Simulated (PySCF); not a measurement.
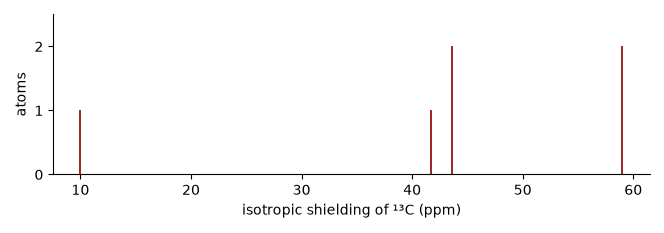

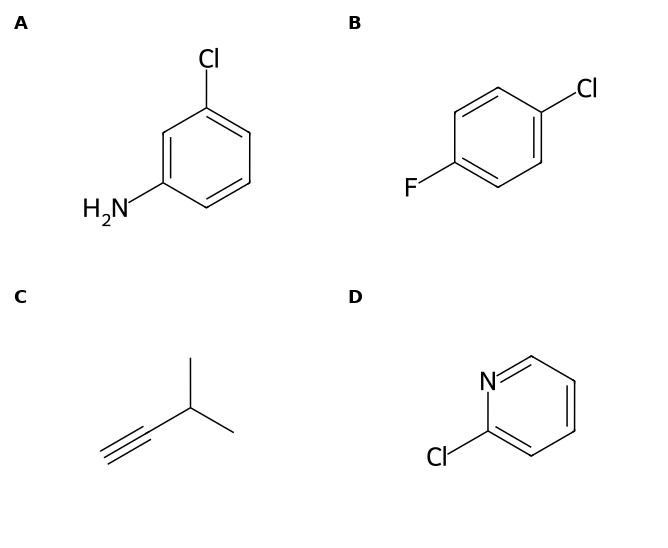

The sticks are computed shieldings of one of the molecules, for one fixed geometry (PBE0-D3(BJ)/def2-TZVP) with near-equal lines merged to their mean. Low shielding means a high chemical shift. Method: GIAO ωB97X-D/pcSseg-2 NMR shielding, non-relativistic, IEF-PCM chloroform (PySCF 2.14.0).

Question: Which molecule gives this pattern?

Answer: B, `Fc1ccc(Cl)cc1`. Its 6 C atoms give lines at 10.0, 41.7, 43.6 (2 atoms), 59.0 (2 atoms) ppm.

Run times: 4 timed runs behind this (wB97X-D/pcSseg-2 NMR shielding) took 31 to 81 s of wall time each, on 1 to 2 threads of various AMD EPYC, Arm Neoverse and Intel Xeon processors. Shared hosts.
